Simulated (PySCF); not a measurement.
**C₄H₄F₄: density, localisation and related maps**

```yaml
atoms:
  - { symbol: F, position_ang: [1.6411, 0.7491, 1.3282] }
  - { symbol: C, position_ang: [1.4648, 0.3001, 0.0496] }
  - { symbol: C, position_ang: [0.3988, -0.8048, 0.0431] }
  - { symbol: F, position_ang: [0.3828, -1.3491, -1.2237] }
  - { symbol: C, position_ang: [-0.9675, -0.3001, 0.4150] }
  - { symbol: C, position_ang: [-1.6567, 0.5448, -0.3301] }
  - { symbol: F, position_ang: [-2.8647, 0.9874, -0.0241] }
  - { symbol: F, position_ang: [-1.2623, 1.0819, -1.4712] }
  - { symbol: H, position_ang: [1.1600, 1.1505, -0.5666] }
  - { symbol: H, position_ang: [2.4218, -0.0992, -0.3004] }
  - { symbol: H, position_ang: [0.6970, -1.6102, 0.7248] }
  - { symbol: H, position_ang: [-1.4139, -0.6512, 1.3293] }
```

Geometry: GFN2-xTB.

Method: PBE0/pcSseg-1, SCF density, gas phase, non-relativistic (PySCF 2.14.0).

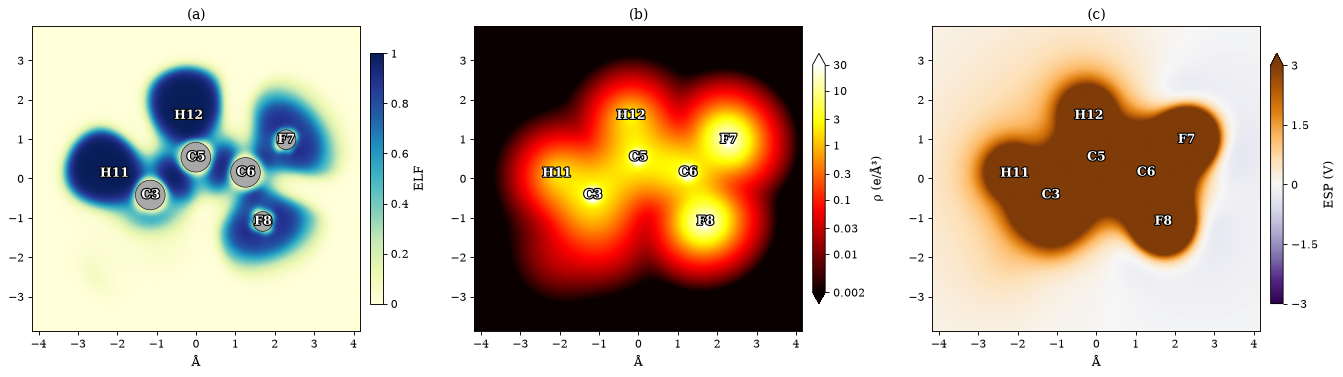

Figure 1. (a) electron localisation function; (b) total electron density; (c) molecular electrostatic potential on the plane of atoms C5, C6 and F8. Grey discs cover the atomic cores in the ELF map.

> What does the map show?

- Atoms in the plane: C, F and H.
- C–C (1.32 Å): the density is about 2.3 e/Å³ at the midpoint; the ELF peaks at about 0.90 between the atoms: a multiple bond.
- C–F (1.32 Å): ρ at the midpoint is about 2.5 e/Å³; the ELF peaks at about 0.85 between the atoms (a shared but strongly polarised pair).
- C–H (1.08 Å): ρ is about 2 e/Å³ halfway; the ELF climbs to about 1 towards the hydrogen, as it does in any bond to H: an ordinary covalent bond to hydrogen.
- C–C (1.50 Å): the density is about 1.7 e/Å³ at the midpoint; the ELF peaks at about 0.95 between the atoms: localised, covalent bonding.
- The ELF also peaks beside F8 and F7, away from the bonds: lone-pair regions.
- In this plane, outside the dense part of the molecule, the potential is most negative (−0.3 V) near F7.

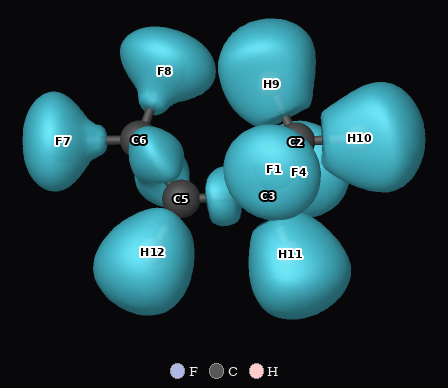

Figure 2. Isosurface of the ELF at 0.75 (cyan), seen at a tilt. Core shells and regions of very low density are left out.

> Describe the localisation domains.

At this value the surface marks out three regions between bonded C–C atoms (shared pairs), four regions around hydrogen nuclei and four regions on F in which the atom's valence shell and bonds are merged.

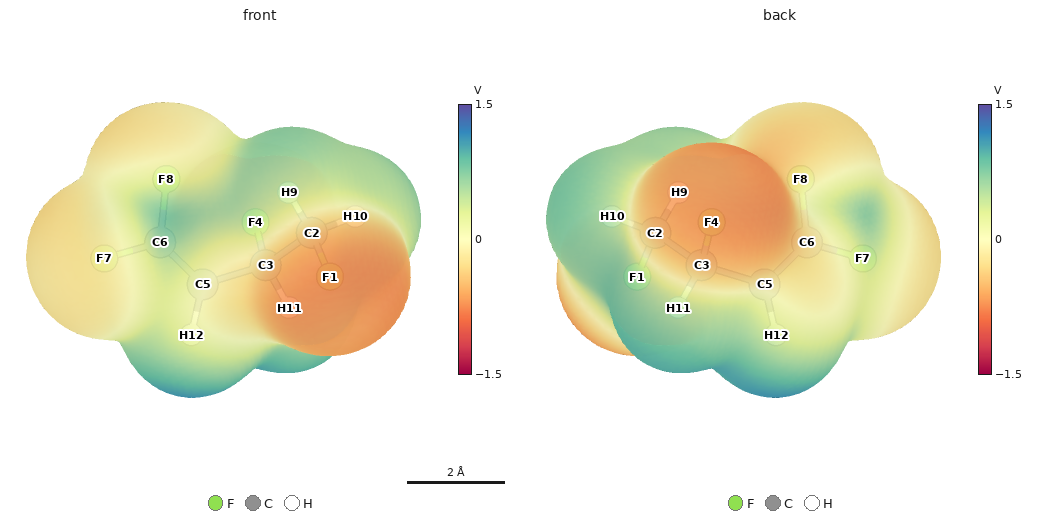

Figure 3. The electrostatic potential painted on the density surface at 0.001 e/bohr³, seen from the front and from behind; red is negative and blue positive.

> Describe the electrostatic potential map.

The most negative region (about −0.8 V, or −18 kcal/mol for a unit charge) lies over F1 and F4, the most positive (about +1.1 V, or +25 kcal/mol for a unit charge) over H12.

> How polar is the molecule by this calculation?

Its dipole moment is 0.84 D.

The PBE0/pcSseg-1 NMR shielding run behind this (12 atoms in its input) took 19 s (wall time) on one thread of Arm Neoverse V2, with a peak memory of 0.77 GiB. The host was shared with other jobs.
